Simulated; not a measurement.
**Geometry relaxation of SiNH7**

System: SiNH7.
Method: RKS revPBE-D4/def2-TZVP.

The input holds or restrains some coordinates. It belongs to a series of runs on one base structure; here: pulled along the bonds that form and break, towards end A. Figures and captions count atoms from 1; the log counts them from 0 in places.

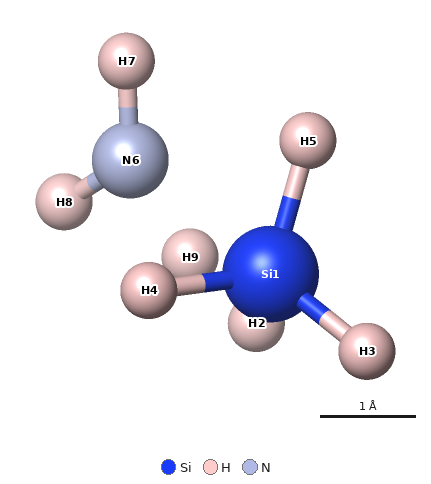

*The starting structure (ball-and-stick view, seen at a tilt; atoms are numbered from 1 in the order of the input).*

Bond lengths as drawn: H–N 1.06 Å and H–Si 1.46 Å.

**The input**
```yaml
crystal:
  periodic: [false, false, false]
  atoms:
    - { symbol: Si, position_ang: [0.0, 0.0, 0.0] }
    - { symbol: H, position_ang: [0.0, 0.0, 1.81] }
    - { symbol: H, position_ang: [1.3768, 0.0, -0.4862] }
    - { symbol: H, position_ang: [-0.6877, 1.1914, -0.4862] }
    - { symbol: H, position_ang: [-0.6877, -1.1914, -0.4862] }
    - { symbol: "N", position_ang: [-2.0118, 0.0, 0.6685] }
    - { symbol: H, position_ang: [-2.7319, -0.6071, 0.1822] }
    - { symbol: H, position_ang: [-2.2977, 0.6071, 1.489] }
    - { symbol: H, position_ang: [-0.9927, 0.0, 1.7642] }
basis:
  gaussian: { orbitals: def2-TZVP }
hamiltonian:
  xc: revpbe
  dispersion: d4
relax:
  f_tol: 0.15
  max_steps: 25
  restrain:
    - { distance: [0, 5], at: 3.02, k: 30.0 }
    - { distance: [8, 1], at: 1.86, k: 30.0 }
    - { distance: [0, 1], at: 1.46, k: 30.0 }
    - { distance: [8, 5], at: 1.06, k: 30.0 }
output:
  orbitals: {}
```

Launch command:
```bash
dft run input.yaml --threads 4 --pin off --max-ram 5120MiB --backend cpu --events-out ev --progress --plain --runs-dir out
```

**The program's output**
```
The last accepted step is kept in [file] (removed where the run ends without a failure and the disk answers)
Engine: dft, aarch64-unknown-linux-gnu
Functional definition: revPBE
  parameter kappa = 1.245
  parameter beta = 0.06672455060314922
  exchange = pbe_x(kappa = kappa, mu = beta*pi^2/3)
  correlation = pbe_c(beta = beta)
715 factors; their error is unknown
mean field evaluation 1: about -9465.0950 eV, gradient 7.2e1 eV
mean field evaluation 2: about -9387.0515 eV, gradient 1.5e2 eV
mean field evaluation 4: about -9474.9674 eV, gradient 1.5e1 eV
mean field evaluation 8: about -9475.8116 eV, gradient 1.8e-1 eV
mean field evaluation 16: about -9475.7993 eV, gradient 2.9e-4 eV
mean field -9475.79926582 eV, -348.2292000915 hartree, gradient 9.5e-6 eV, S^2 0.000000; 0 other end points of the search recorded, 0 dependent functions left out
the calculation of the forces begins
reference -9475.79931353 eV, -348.2292018447 hartree; 14, 14 occupied and 96, 96 virtual orbitals, 715 factors
relax step   1: F+E_penalty+E_count = -9476.27622630 eV  Δ(F+E_penalty+E_count) = +0.000e0 eV  max|allowed force component| = 2.615e0 eV/Å  E_restraint = 28.10053605 eV  max|allowed force component, restraints' pulls added| = 3.518e1 eV/Å  Δτ_max = 0.0000 Å  (28 SCF iters, accepted)
  distance Si 0 - N 5 = 2.1200 Å
  distance H 8 - H 1 = 0.9938 Å
  distance Si 0 - H 1 = 1.8100 Å
  distance H 8 - N 5 = 1.4964 Å
these checks for a lower state are left out or cut short: starts, cluster_reference, orbital_swaps, neighbouring_geometries, increment
715 factors; their error is unknown
mean field -9476.30153650 eV, -348.2476581986 hartree, gradient 2.4e-5 eV, S^2 0.000000; 0 other end points of the search recorded, 0 dependent functions left out
[... from here on the field's lines of each further geometry are left out, up to the last ...]
relax step   2: F+E_penalty+E_count = -9476.71957281 eV  Δ(F+E_penalty+E_count) = -4.433e-1 eV  max|allowed force component| = 3.437e0 eV/Å  E_restraint = 13.20113401 eV  max|allowed force component, restraints' pulls added| = 2.290e1 eV/Å  Δτ_max = 0.1959 Å  (33 SCF iters, accepted)
relax step   3: F+E_penalty+E_count = -9477.51316235 eV  Δ(F+E_penalty+E_count) = -7.936e-1 eV  max|allowed force component| = 5.428e0 eV/Å  E_restraint = 4.23298078 eV  max|allowed force component, restraints' pulls added| = 1.048e1 eV/Å  Δτ_max = 0.1948 Å  (33 SCF iters, accepted)
relax step   4: F+E_penalty+E_count = -9478.94513917 eV  Δ(F+E_penalty+E_count) = -1.432e0 eV  max|allowed force component| = 4.095e0 eV/Å  E_restraint = 0.60811326 eV  max|allowed force component, restraints' pulls added| = 4.731e0 eV/Å  Δτ_max = 0.1934 Å  (32 SCF iters, accepted)
relax step   5: F+E_penalty+E_count = -9479.91969012 eV  Δ(F+E_penalty+E_count) = -9.746e-1 eV  max|allowed force component| = 1.618e0 eV/Å  E_restraint = 0.04955599 eV  max|allowed force component, restraints' pulls added| = 1.720e0 eV/Å  Δτ_max = 0.1946 Å  (32 SCF iters, accepted)
relax step   6: F+E_penalty+E_count = -9480.25428111 eV  Δ(F+E_penalty+E_count) = -3.346e-1 eV  max|allowed force component| = 8.917e-1 eV/Å  E_restraint = 0.01248237 eV  max|allowed force component, restraints' pulls added| = 6.542e-1 eV/Å  Δτ_max = 0.1999 Å  (32 SCF iters, accepted)
relax step   7: F+E_penalty+E_count = -9480.29169832 eV  Δ(F+E_penalty+E_count) = -3.742e-2 eV  max|allowed force component| = 7.692e-1 eV/Å  E_restraint = 0.01925591 eV  max|allowed force component, restraints' pulls added| = 2.990e-1 eV/Å  Δτ_max = 0.2000 Å  (25 SCF iters, accepted)
relax step   8: F+E_penalty+E_count = -9480.29704604 eV  Δ(F+E_penalty+E_count) = -5.348e-3 eV  max|allowed force component| = 7.676e-1 eV/Å  E_restraint = 0.01425941 eV  max|allowed force component, restraints' pulls added| = 8.067e-2 eV/Å  Δτ_max = 0.1023 Å  (27 SCF iters, accepted)
relax step   9: F+E_penalty+E_count = -9480.28973272 eV  Δ(F+E_penalty+E_count) = +7.313e-3 eV  max|allowed force component| = 8.577e-1 eV/Å  E_restraint = 0.01339710 eV  max|allowed force component, restraints' pulls added| = 7.006e-1 eV/Å  Δτ_max = 0.1585 Å  (27 SCF iters, rejected (line search))
the calculation of the forces begins
reference -9479.94965686 eV, -348.3817241488 hartree; 14, 14 occupied and 96, 96 virtual orbitals, 715 factors
relax step  10: F+E_penalty+E_count = -9480.29906219 eV  Δ(F+E_penalty+E_count) = -2.016e-3 eV  max|allowed force component| = 7.932e-1 eV/Å  E_restraint = 0.01314751 eV  max|allowed force component, restraints' pulls added| = 1.372e-1 eV/Å  Δτ_max = 0.0765 Å  (27 SCF iters, accepted)
  distance Si 0 - N 5 = 3.0335 Å
  distance H 8 - H 1 = 1.8664 Å
  distance Si 0 - H 1 = 1.4727 Å
  distance H 8 - N 5 = 1.0378 Å
715 factors; their error is unknown
mean field evaluation 96: about -9479.9650 eV, gradient 1.4e-1 eV
```

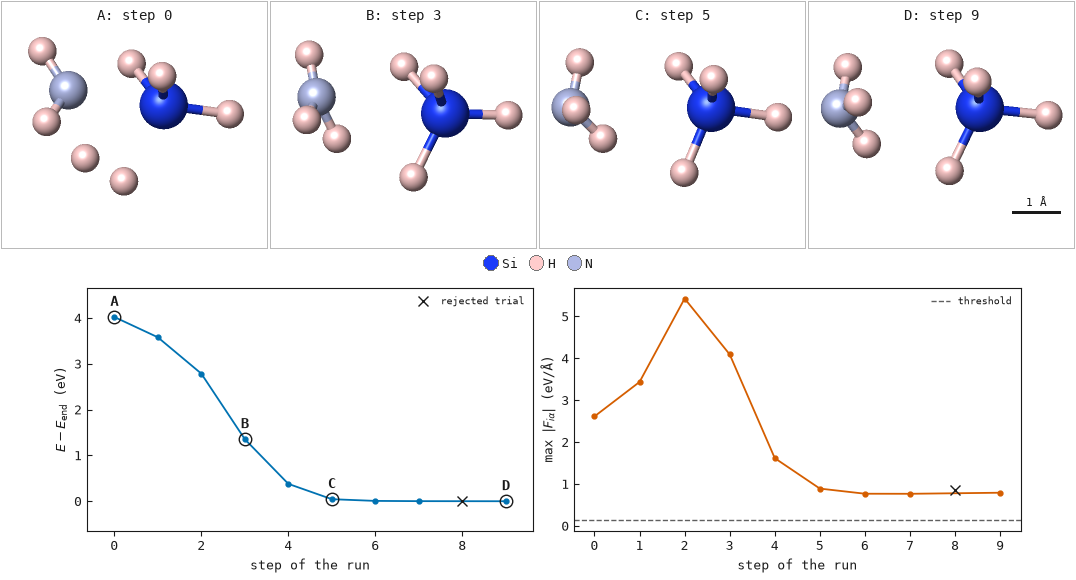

*Frames of the restrained relaxation (ball-and-stick view, seen at a tilt) above the curves, on which the letters mark them (the first geometry is step 0 here and step 1 in the log).*

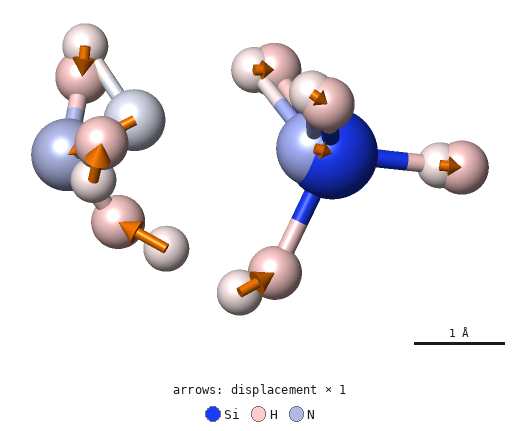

*Start (faint) and end (solid) with the displacements as orange arrows, at true length (ball-and-stick view, seen at a tilt). The two geometries are laid on each other by the best rigid fit.*

The largest move after the best rigid fit is that of N6, 0.84 Å. Largest moves by element: N 0.84 Å, H 0.62 Å, Si 0.20 Å. Among the contacts that change: N6–H9 1.496 → 1.038 Å, Si1–H2 1.810 → 1.473 Å, Si1–H3 1.460 → 1.501 Å, N6–H7 1.060 → 1.023 Å. New bonds form: N6–H9 (1.50 → 1.04 Å). Among the angles that change: H7–N6–H8 120.0° → 107.5°. The energy falls by 4.023 eV in 9 geometry steps. The largest force component goes from 2.6 to 0.79 eV/Å. The line search rejected the trial step at point 8 (counted from 0) and went back. (Atoms are counted from 1 in the order of the input.)

```
mean field -9479.94960950 eV, -348.3817224083 hartree, gradient 4.7e-5 eV, S^2 0.000000; 1 other end points of the search recorded, 0 dependent functions left out
the calculation of the forces begins
reference -9479.94965686 eV, -348.3817241488 hartree; 14, 14 occupied and 96, 96 virtual orbitals, 715 factors
Total energy: -9480.29910955 eV, -348.3945662984 hartree
Atom 0 at     0.203870     0.021179    -0.030527 Å, force     0.349916     0.046087    -0.557245 eV/Å
Atom 1 at     0.273015    -0.107336     1.434940 Å, force     0.214531    -0.008925     0.348657 eV/Å
Atom 2 at     1.607272     0.059829    -0.560844 Å, force    -0.007085    -0.002567    -0.002974 eV/Å
Atom 3 at    -0.478960     1.286674    -0.427677 Å, force     0.001177     0.004676     0.006917 eV/Å
Atom 4 at    -0.479805    -1.168442    -0.619300 Å, force    -0.007414     0.004432    -0.006417 eV/Å
Atom 5 at    -2.497606    -0.087542     1.345013 Å, force     0.228106    -0.060228     0.326170 eV/Å
Atom 6 at    -2.596848    -0.612949     0.473191 Å, force     0.008110     0.038863     0.077115 eV/Å
Atom 7 at    -2.504447     0.908688     1.106581 Å, force     0.005837    -0.137249     0.015200 eV/Å
Atom 8 at    -1.559191    -0.300102     1.733922 Å, force    -0.793179     0.114911    -0.207422 eV/Å
Dipole moment:     0.144162     0.081602    -0.172681 e Å
```

**Trajectory as extended XYZ (Å, eV, eV/Å), 10 frames, from step=1 to step=10**
```
9
Properties=species:S:1:pos:R:3:forces:R:3 step=1 energy=-9476.27623
Si    0.0000    0.0000    0.0000   -2.6145   0.3767   0.1821
H     0.0000    0.0000    1.8100    0.8523   0.1691  -0.3181
H     1.3768    0.0000   -0.4862    1.1821   0.0530   0.5416
H    -0.6877    1.1914   -0.4862    1.0444   1.0485  -0.8330
H    -0.6877   -1.1914   -0.4862    0.7802  -1.0520  -0.5136
N    -2.0118    0.0000    0.6685   -0.2590   0.5814   2.4995
H    -2.7319   -0.6071    0.1822    0.6155   0.6019   1.5863
H    -2.2977    0.6071    1.4890   -1.2927  -0.0992  -1.6243
H    -0.9927    0.0000    1.7642   -0.3083  -1.6792  -1.5205
9
Properties=species:S:1:pos:R:3:forces:R:3 step=2 energy=-9476.71957
Si    0.1097    0.0029    0.0173   -3.4373   0.3586   1.1649
H     0.1482    0.0017    1.7371    0.4815   0.0670  -1.4503
H     1.4074    0.0006   -0.4867    2.4067  -0.0310  -0.4540
H    -0.6689    1.1922   -0.4897    1.1425   0.2013  -0.1851
H    -0.6710   -1.1913   -0.4862    0.9695  -0.1786   0.0366
N    -2.1095   -0.0070    0.7666    2.5713   0.5325   2.0798
H    -2.7423   -0.6059    0.1991    0.3242   0.0577   1.8757
H    -2.3303    0.6243    1.5006   -3.0849   1.5690  -0.1740
H    -1.1760   -0.0175    1.6973   -1.3736  -2.5764  -2.8935
9
Properties=species:S:1:pos:R:3:forces:R:3 step=3 energy=-9477.51316
Si    0.2373    0.0088    0.0396   -5.4282   0.2009   1.2069
H     0.2654    0.0076    1.6438    0.5013   0.0093  -1.2762
H     1.4567   -0.0011   -0.5059    3.7589  -0.0808  -1.3596
H    -0.6512    1.1847   -0.4842    1.3678  -0.3754   0.2391
H    -0.6547   -1.1825   -0.4786    1.3221   0.4319   0.3408
N    -2.2017   -0.0069    0.8702    3.4964  -1.0345   1.0837
H    -2.7409   -0.6097    0.2276    0.4601   0.3312   1.7224
H    -2.3920    0.6654    1.5140   -4.0392   3.3189   0.9863
H    -1.3516   -0.0663    1.6286   -1.4392  -2.8015  -2.9432
9
Properties=species:S:1:pos:R:3:forces:R:3 step=4 energy=-9478.94514
Si    0.3228    0.0139    0.0319   -4.0947   0.0692  -0.1897
H     0.3499    0.0233    1.5326    0.3705  -0.0180  -0.0890
H     1.5765   -0.0068   -0.5564    2.2708  -0.0564  -0.8746
H    -0.5963    1.1670   -0.4686    1.1468  -0.3228   0.2577
H    -0.5997   -1.1603   -0.4639    1.1975   0.4130   0.3349
N    -2.3316   -0.0511    0.9991    1.8375   1.6127   3.1426
H    -2.7397   -0.5999    0.2679   -0.1453   0.1874   0.2735
H    -2.5396    0.7864    1.5449   -2.1190   0.0815  -1.4723
H    -1.4749   -0.1726    1.5679   -0.4642  -1.9666  -1.3830
9
Properties=species:S:1:pos:R:3:forces:R:3 step=5 energy=-9479.91969
Si    0.2989    0.0226   -0.0084   -0.8548  -0.1116  -0.2595
H     0.3739    0.0283    1.4760    0.2506  -0.0017   0.1694
H     1.6521   -0.0102   -0.5833    0.4388   0.0126  -0.1956
H    -0.5307    1.1677   -0.4633    0.3443   0.3331  -0.0936
H    -0.5273   -1.1512   -0.4501    0.4290  -0.1552   0.0066
N    -2.4276   -0.0784    1.1662    1.2107  -0.9030   1.2161
H    -2.7386   -0.5422    0.2989    0.3535   0.9785   0.7813
H    -2.6656    0.8539    1.4778   -0.5543   0.0222  -0.8110
H    -1.4678   -0.2906    1.5415   -1.6177  -0.1750  -0.8137
9
Properties=species:S:1:pos:R:3:forces:R:3 step=6 energy=-9480.25428
Si    0.2015    0.0344   -0.0358    0.6413  -0.0328  -0.4867
H     0.3261    0.0295    1.4369    0.0036   0.0123   0.3083
H     1.6185   -0.0306   -0.5186    0.0293   0.0300  -0.1288
H    -0.4032    1.2989   -0.5438   -0.0916  -0.0290   0.0305
H    -0.4856   -1.1936   -0.5398   -0.0487   0.0690   0.0318
N    -2.4895   -0.1579    1.3240    0.4154  -0.2583   0.6997
H    -2.6565   -0.5073    0.3855    0.0300   0.0617  -0.1454
H    -2.6459    0.8452    1.3617   -0.0875   0.1681  -0.1724
H    -1.4982   -0.3187    1.5853   -0.8917  -0.0209  -0.1369
9
Properties=species:S:1:pos:R:3:forces:R:3 step=7 energy=-9480.29170
Si    0.2139    0.0428   -0.0408    0.2098  -0.0176  -0.4792
H     0.2349    0.0047    1.4308    0.2912   0.0372   0.3486
H     1.6222    0.0054   -0.5541   -0.0015   0.0228  -0.0066
H    -0.4502    1.2923   -0.5181    0.0229  -0.0024  -0.0004
H    -0.5095   -1.1617   -0.5470    0.0585  -0.0076  -0.0624
N    -2.4919   -0.1312    1.3323    0.1084  -0.0585   0.4482
H    -2.5794   -0.5351    0.4011    0.0234  -0.0515  -0.0181
H    -2.5017    0.8869    1.2295    0.0564  -0.1103   0.0302
H    -1.5710   -0.4040    1.7217   -0.7692   0.1878  -0.2604
9
Properties=species:S:1:pos:R:3:forces:R:3 step=8 energy=-9480.29705
Si    0.2079    0.0124   -0.0339    0.3151   0.1035  -0.5624
H     0.2684   -0.0919    1.4330    0.2186  -0.0164   0.3591
H     1.6107    0.0587   -0.5581    0.0335  -0.0087  -0.0127
H    -0.4864    1.2650   -0.4532    0.0074   0.0019   0.0109
H    -0.4621   -1.1873   -0.6149   -0.0230  -0.0234   0.0032
N    -2.4968   -0.0961    1.3395    0.1931  -0.1537   0.4965
H    -2.5739   -0.5646    0.4382   -0.0010  -0.0375  -0.0507
H    -2.5403    0.9095    1.1742    0.0240   0.0232  -0.0298
H    -1.5600   -0.3058    1.7305   -0.7676   0.1110  -0.2142
9
Properties=species:S:1:pos:R:3:forces:R:3 step=9 energy=-9480.28973 accepted=F
Si    0.2033    0.0211   -0.0262    0.3659   0.0576  -0.5656
H     0.2732   -0.1320    1.4380    0.2163  -0.0095   0.3252
H     1.6053    0.0873   -0.5606   -0.0175  -0.0040   0.0178
H    -0.4944    1.2845   -0.4048    0.0132   0.0025   0.0075
H    -0.4623   -1.1667   -0.6373   -0.0275  -0.0013  -0.0010
N    -2.4994   -0.0641    1.3536    0.2590   0.1458  -0.0930
H    -2.6445   -0.6464    0.5126    0.0624   0.3105   0.3642
H    -2.4508    0.9266    1.0444   -0.0142  -0.7006   0.1713
H    -1.5632   -0.3103    1.7356   -0.8577   0.1990  -0.2264
9
Properties=species:S:1:pos:R:3:forces:R:3 step=10 energy=-9480.29906
Si    0.2039    0.0212   -0.0305    0.3499   0.0461  -0.5572
H     0.2730   -0.1073    1.4349    0.2145  -0.0089   0.3487
H     1.6073    0.0598   -0.5608   -0.0071  -0.0026  -0.0030
H    -0.4790    1.2867   -0.4277    0.0012   0.0047   0.0069
H    -0.4798   -1.1684   -0.6193   -0.0074   0.0044  -0.0064
N    -2.4976   -0.0875    1.3450    0.2281  -0.0602   0.3262
H    -2.5968   -0.6129    0.4732    0.0081   0.0389   0.0771
H    -2.5044    0.9087    1.1066    0.0058  -0.1372   0.0152
H    -1.5592   -0.3001    1.7339   -0.7932   0.1149  -0.2074
```

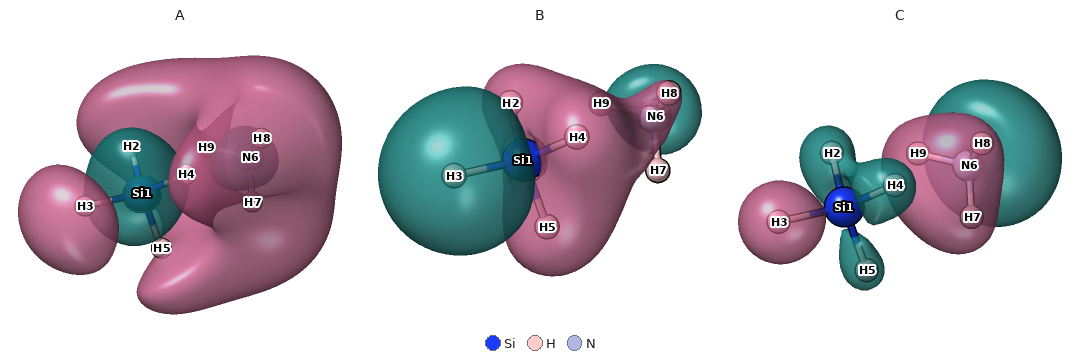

*Three frontier orbitals at ±0.06 Å⁻³ᐟ² (teal and pink are the two phases).*

B is the HOMO−1 (−8.51 eV). Its weight (Hirshfeld) is mainly on Si1 (40 %) and H3 (40 %). C is the HOMO (−6.03 eV). A is the LUMO (−0.03 eV). It lies mainly on Si1 (20 %), H8 (15 %), H7 (15 %), N6 (10 %) and H9 (10 %). The HOMO–LUMO gap is 6.00 eV between the orbital energies.

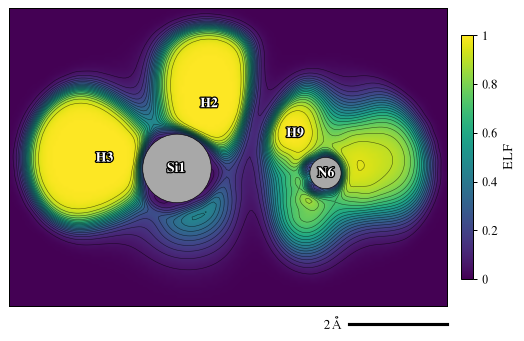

*Electron localisation function on the plane of atoms H2, Si1 and H3. Grey discs, where drawn, cover atomic cores.*

The section cuts through Si, H and N sites. Si1···H9 (2.51 Å): the ELF is only about 0.10 between them (a non-bonded, intermolecular contact). N–H (1.04 Å): the ELF climbs to about 1 towards the hydrogen, as it does in any bond to H (a covalent bond by its length). Si–H (1.47 Å): the ELF climbs to about 1 towards the hydrogen.

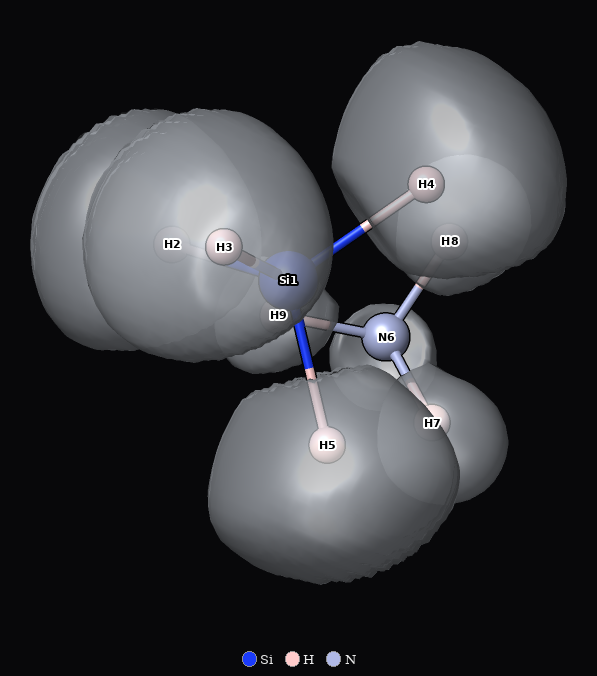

*Isosurface of the electron localisation function at 0.9 (grey), seen at an oblique angle. Only the valence region is drawn (cores and ρ < 0.01 e/Å³ removed).*

Along the contacts the grid gives the following. Si1···H9 (2.51 Å): the ELF is only about 0.10 between them (a non-bonded, intermolecular contact). N–H (1.02 Å): the ELF climbs to about 1 towards the hydrogen; a covalent bond by its length.

**Results in brief**

```tsv
quantity	value
outcome	converged under the restraints of the input
total energy	−9480.2991 eV
mean-field energy	−9479.9497 eV
largest force (length of the vector) at the end, held atoms and coordinates included	0.828 eV/Å
hardware	4 threads of Arm Neoverse V1, 24 GiB of memory available, shared host
wall time	7.1 s (CPU time 25 s)
peak memory	0.16 GiB
```
